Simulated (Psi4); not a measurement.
**AlSiH5O2 (SMILES O[SiH2][O][AlH2]): a chain of runs**

Aim: a series of 15 runs (M06-2X/def2-SVP, UM06-2X/def2-SVP) of AlH5O2Si and its partners. 

The results are computed with Psi4 1.11.

## (1) The system as given

The species is AlSiH5O2 (9 atoms), meant as a singlet with charge 0. As SMILES, `O[SiH2][O][AlH2]`. The shape is that of a PBE0-D4/def2-TZVP optimisation. This is one conformer, not always the lowest.

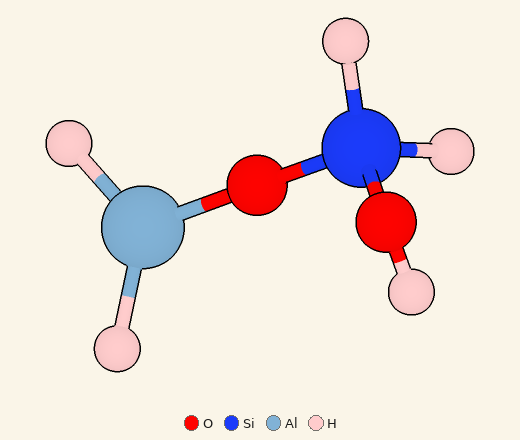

Viewed from a chosen angle; oxygen red, silicon blue, aluminium light blue, hydrogen pink.

## (2) A single-point energy at M06-2X/def2-SVP (density fitting) (run 1)

File job.inp:

```
memory 1600 mb

molecule {
  0 1
  O     -0.795100     1.829400    -0.898200
  Si     0.173000     1.196700     0.266900
  O      0.250800    -0.418900     0.197700
  Al     0.325700    -2.080500    -0.060600
  H     -1.740800     1.705800    -0.810900
  H      1.506100     1.782800     0.005000
  H     -0.337300     1.564900     1.614200
  H     -0.959500    -2.795700    -0.636800
  H      1.665600    -2.830600     0.305400
  symmetry c1
}

set basis def2-SVP
set reference rks

result, w = energy("m06-2x", return_wfn=True)
print_variables()
```

The run is started by

```sh
$ psi4 -i job.inp -o job.out -n 1
```

job.out, cut to the lines that bear on the results:

```text
[...]
  Running in c1 symmetry.
[...]
  Nuclear repulsion =  209.406386990649736
[...]
  Multiplicity = 1
[...]
  Nalpha       = 24
  Nbeta        = 24
[...]
    Number of basis functions: 89
[...]
   @DF-RKS iter   1:  -684.89756479510925   -6.80148e-01   8.44683e-03 DIIS/ADIIS
[...]
   @DF-RKS iter   8:  -685.11770872239606   -1.25571e-08   3.89786e-07 DIIS
[...]
    Orbital Energies [Eh]
    ---------------------
    Doubly Occupied:
       1A    -67.048153     2A    -56.864781     3A    -19.625333
       4A    -19.622854     5A     -5.579322     6A     -4.387757
       7A     -3.893623     8A     -3.892479     9A     -3.891363
      10A     -2.895260    11A     -2.890916    12A     -2.888783
      13A     -1.106473    14A     -1.070202    15A     -0.649000
      16A     -0.581702    17A     -0.497342    18A     -0.475488
      19A     -0.450583    20A     -0.432436    21A     -0.413726
      22A     -0.399293    23A     -0.363698    24A     -0.348968
[...]
  @DF-RKS Final Energy:  -685.11770872239606
   => Energetics <=
    Nuclear Repulsion Energy =            209.4063869906497359
    One-Electron Energy =               -1365.6844404574505916
    Two-Electron Energy =                 499.1225339163787567
    DFT Exchange-Correlation Energy =     -27.9621891719739324
    Empirical Dispersion Energy =           0.0000000000000000
    VV10 Nonlocal Energy =                  0.0000000000000000
    Total Energy =                       -685.1177087223960598
[...]
 Multipole Moments:
 ------------------------------------------------------------------------------------
     Multipole            Electronic (a.u.)      Nuclear  (a.u.)        Total (a.u.)
 ------------------------------------------------------------------------------------
 L = 1.  Multiply by 2.5417464519 to convert [e a0] to [Debye]
 Dipole X            :         -0.0735177           -0.3836187           -0.4571364
 Dipole Y            :         -1.7710713            1.4530596           -0.3180117
 Dipole Z            :         -0.5335366            0.7073552            0.1738187
 Magnitude           :                                                    0.5833679
[...]
```

It took 14 s on 1 thread of Intel Xeon Platinum 8259CL at 2.50GHz (Skylake/Cascade Lake), shared host; peak memory 1.2 GiB.

## (3) The distorted shape: a single-point energy at M06-2X/def2-SVP (density fitting) (run 2)

File job.in:

```
memory 1600 MB

molecule geom {
  0 1
  O
  Si 1 1.641641
  O 2 1.618952 1 112.4956
  Al 3 1.683224 1 140.69568 2 -174.00106
  H 1 0.95773 2 117.8965 3 71.69515
  H 2 1.479615 3 110.14721 1 -116.33724
  H 2 1.264001 6 111.8071 1 -119.27452
  H 4 1.579638 3 117.82141 7 84.38409
  H 4 1.578587 8 124.05699 3 179.11941
  symmetry c1
}

set basis def2-SVP
set reference rks

energy("m06-2x")
print_variables()
```

The run is started by

```sh
$ psi4 -n 1 job.in job.out
```

job.out, cut to the lines that bear on the results:

```text
[...]
  Running in c1 symmetry.
[...]
  Nuclear repulsion =  210.622674779986795
[...]
  Multiplicity = 1
[...]
  Nalpha       = 24
  Nbeta        = 24
[...]
    Number of basis functions: 89
[...]
   @DF-RKS iter   1:  -684.87575824017961   -5.95021e-01   8.40897e-03 ADIIS/DIIS
[...]
   @DF-RKS iter   8:  -685.09421255499410   -1.25937e-08   3.62311e-07 DIIS
[...]
    Orbital Energies [Eh]
    ---------------------
    Doubly Occupied:
       1A    -67.028393     2A    -56.862859     3A    -19.620815
       4A    -19.619291     5A     -5.567256     6A     -4.385879
       7A     -3.880635     8A     -3.880350     9A     -3.878858
      10A     -2.893397    11A     -2.889007    12A     -2.886933
      13A     -1.102860    14A     -1.066947    15A     -0.652452
      16A     -0.579535    17A     -0.515980    18A     -0.472224
      19A     -0.447866    20A     -0.430554    21A     -0.412831
      22A     -0.396311    23A     -0.370888    24A     -0.347890
[...]
  @DF-RKS Final Energy:  -685.09421255499410
   => Energetics <=
    Nuclear Repulsion Energy =            210.6226747799867951
    One-Electron Energy =               -1368.2029501489719223
    Two-Electron Energy =                 500.4793560922248048
    DFT Exchange-Correlation Energy =     -27.9932932782335975
    Empirical Dispersion Energy =           0.0000000000000000
    VV10 Nonlocal Energy =                  0.0000000000000000
    Total Energy =                       -685.0942125549939874
[...]
 Multipole Moments:
 ------------------------------------------------------------------------------------
     Multipole            Electronic (a.u.)      Nuclear  (a.u.)        Total (a.u.)
 ------------------------------------------------------------------------------------
 L = 1.  Multiply by 2.5417464519 to convert [e a0] to [Debye]
 Dipole X            :         -0.1172315           -0.4817224           -0.5989538
 Dipole Y            :         -1.6584350            1.4105069           -0.2479281
 Dipole Z            :          0.3716495           -0.3532011            0.0184484
 Magnitude           :                                                    0.6485017
[...]
```

Run time: 13 s. Hardware: 1 thread of Intel Xeon Platinum 8259CL at 2.50GHz (Skylake/Cascade Lake), shared host; peak memory 1.2 GiB.

Runs 3 to 11 aren't shown in full; the table further down has their settings and results.

## (4) The distorted shape: the energy at UM06-2X/def2-SVP (density fitting) (run 12)

File job.inp:

```
memory 1.6 GB

molecule m {
  0 1
  O
  Si 1 1.641641
  O 2 1.618952 1 112.4956
  Al 3 1.683224 1 140.69568 2 -174.00106
  H 1 0.95773 2 117.8965 3 71.69515
  H 2 1.479615 3 110.14721 1 -116.33724
  H 2 4.461 6 111.8071 1 -119.27454
  H 4 1.579638 3 117.82141 6 -139.40734
  H 4 1.578587 8 124.05699 3 179.11941
  symmetry c1
}

set {
  basis     def2-SVP
  reference uks
  guess_mix true
}

set reference uhf
set stability_analysis follow
set max_attempts 5
energy('scf')
set reference uks
set stability_analysis none
set guess read
set guess_mix false

e_tot, wfn = energy('m06-2x', return_wfn=True)
```

The run is started by

```sh
$ psi4 job.inp job.out -n 1
```

job.out, cut to the lines that bear on the results:

```text
[...]
  Running in c1 symmetry.
[...]
  Nuclear repulsion =  203.485762496750453
[...]
  Multiplicity = 1
[...]
  Nalpha       = 24
  Nbeta        = 24
[...]
    Number of basis functions: 89
[...]
   @DF-UHF iter   1:  -682.87740554292748   -1.11438e+00   6.63976e-03 DIIS/ADIIS
[...]
   @DF-UKS iter  18:  -684.89114220349131   -4.68696e-08   1.98089e-07 DIIS
[...]
   @S^2 Observed:                1.768505342E-10
[...]
    Orbital Energies [Eh]
    ---------------------
    Alpha Occupied:
       1A    -67.109753     2A    -56.885914     3A    -19.671552
       4A    -19.662496     5A     -5.639066     6A     -4.408928
       7A     -3.952895     8A     -3.951755     9A     -3.950115
      10A     -2.916258    11A     -2.912344    12A     -2.909649
      13A     -1.147528    14A     -1.107578    15A     -0.682749
      16A     -0.617727    17A     -0.514636    18A     -0.498820
      19A     -0.483619    20A     -0.454396    21A     -0.444540
      22A     -0.435711    23A     -0.368376    24A     -0.211389
    Alpha Virtual:
      25A     -0.124305    26A     -0.032291    27A      0.029760
[...]
  @DF-UKS Final Energy:  -684.89114220349131
   => Energetics <=
    Nuclear Repulsion Energy =            203.4857624967504535
    One-Electron Energy =               -1352.1174747810950976
    Two-Electron Energy =                 491.6203759612496924
    DFT Exchange-Correlation Energy =     -27.8798058803962938
    Empirical Dispersion Energy =           0.0000000000000000
    VV10 Nonlocal Energy =                  0.0000000000000000
    Total Energy =                       -684.8911422034913130
[...]
 Multipole Moments:
 ------------------------------------------------------------------------------------
     Multipole            Electronic (a.u.)      Nuclear  (a.u.)        Total (a.u.)
 ------------------------------------------------------------------------------------
 L = 1.  Multiply by 2.5417464519 to convert [e a0] to [Debye]
 Dipole X            :          3.9486267           -2.8082269            1.1403998
 Dipole Y            :         -4.1560006            2.7572526           -1.3987480
 Dipole Z            :         -1.3458069            0.6356443           -0.7101625
 Magnitude           :                                                    1.9394171
[...]
```

It took 33 s on 1 thread of Intel Xeon Platinum 8259CL at 2.50GHz (Skylake/Cascade Lake), shared host; peak memory 1.1 GiB.

Runs 13 to 14 aren't shown in full; the table further down has their settings and results.

(Part 1 of 2 ends here.)
